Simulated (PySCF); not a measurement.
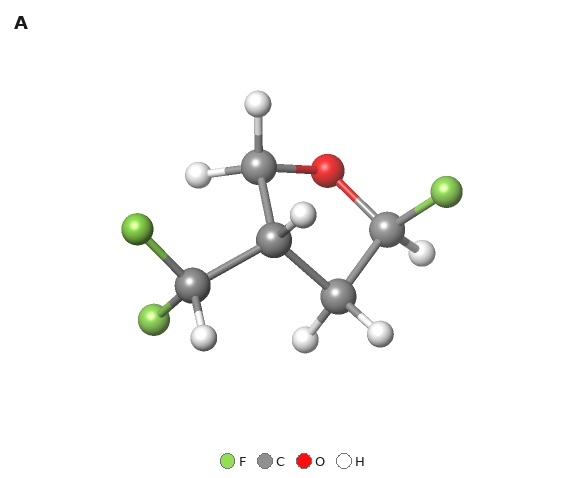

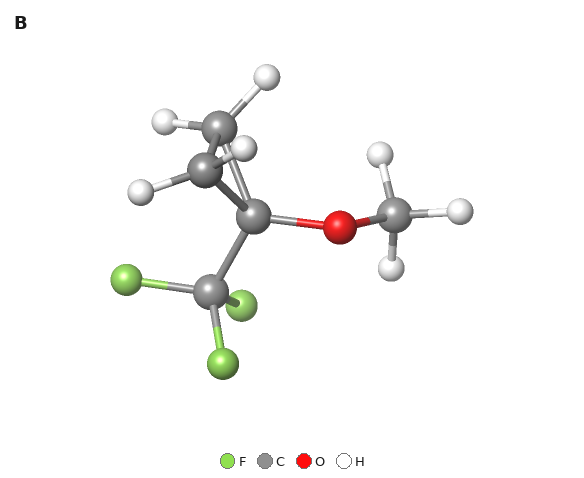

2 stationary structures of one formula. Geometries: PBE0-D3(BJ)/def2-SVP. Electronic energies: PBE0-D3(BJ)/def2-SVP (PySCF 2.14.0), without zero-point energy. No frequency run is at hand to confirm each as a minimum. Each is one conformer, not always the lowest.

Which is lowest in energy, and by how much?

Answer. A is lowest; B lies 85.3 kJ/mol above it. A is `FC(F)[C@@H]1CO[C@@H](F)C1`, B is `COC1(C(F)(F)F)CC1`.

Give E(B) − E(A) in kJ/mol at these levels too: ωB97X-D/pcSseg-1; PBE0/pcSseg-1; B3LYP/def2-SVPD; PBE0-D3(BJ)/def2-SVP.

| level | E(B) − E(A) (kJ/mol) |
| --- | --- |
| ωB97X-D/pcSseg-1 | +96.1 |
| PBE0/pcSseg-1 | +93.9 |
| B3LYP/def2-SVPD | +100.5 |
| PBE0-D3(BJ)/def2-SVP | +85.3 |

Time and hardware: 8 timed runs behind this (inputs of 16 atoms) needed 30 s to 4.2 min of wall time each (median 64 s), on one thread of Arm Neoverse V1 or Arm Neoverse V2. The hosts were shared with other jobs.
